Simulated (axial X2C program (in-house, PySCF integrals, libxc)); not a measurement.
Relativistic diatomic calculation, with input and output: OsC

System: OsC, single determinant with M_S = 1 and |Λ| = 0 (not the lowest found).
Method: PBE0, spin-free X2C-1e, Os dyall-cv3z, C dyall-v3z (cores contracted) (axial X2C program (in-house, PySCF integrals, libxc)).

### Input file
```
{"zs": [76, 6], "q": 0, "bas": ["dyall-cv3z", "dyall-v3z"], "levels": ["PBE0", "HF", "B3LYP"], "cc": true, "r0": 1.83, "thr": -2.0, "nmax": 90, "npts": 10, "nst": 2, "ntry": 6}
```

The line is the task of a batch: nuclear charges, charge, bases, the levels to run, a first guess of the distance and further settings. This report covers PBE0 without spin-orbit coupling. The log is that of the reference distance 1.654 Å.

Launched within a batch (the task file carries these settings):
```bash
python <driver script> task.json out
```

### Log
```
spin-free X2C-1e  PBE0
basis functions 220  fitting functions 1137  grid points 5071
iter        total energy     max residual
   1     -17293.472086569     4.25e+00
   2     -17293.493853151     1.45e-03
   3     -17293.493854927     8.08e-04
   4     -17293.493856625     4.51e-04
   5     -17293.493856773     1.92e-04
   6     -17293.493857217     5.53e-05
   7     -17293.493857239     3.70e-05
   8     -17293.493857246     9.38e-06
converged
one-electron -24004.53641345  Coulomb 6915.01418243  exact exchange -86.07985835  xc functional -263.78342942  nuclear repulsion 145.89166154
```

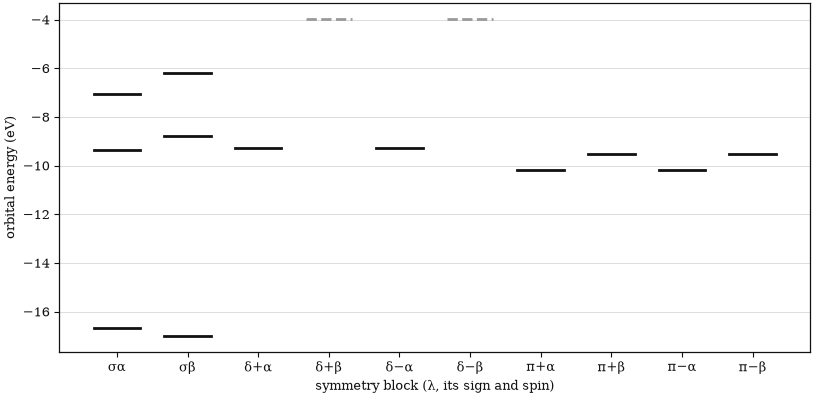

Orbital energies near the frontier at 1.65 Å, filled (solid) and empty (dashed); a label such as π−α means λ = −1 and α spin. The highest filled orbital (σβ; 55 % Os s, 21 % C p) lies at −6.19 eV, the lowest empty one (δ−β; 99 % Os d) at −3.98 eV.

### What the run reported

```
                    quantity                                                                  value
                     outcome                            not converged in a step after the SCF shown
largest ⟨S²⟩ along the curve                                                                   2.12
                    hardware  1 thread of AMD EPYC (Zen 3), 24 GiB of memory available, shared host
                   wall time                                                                  8.5 s
                 peak memory                                                               0.76 GiB
```

### Diagnosis

The SCF whose log is shown converged, but a later step did not. The run therefore gave no full result.
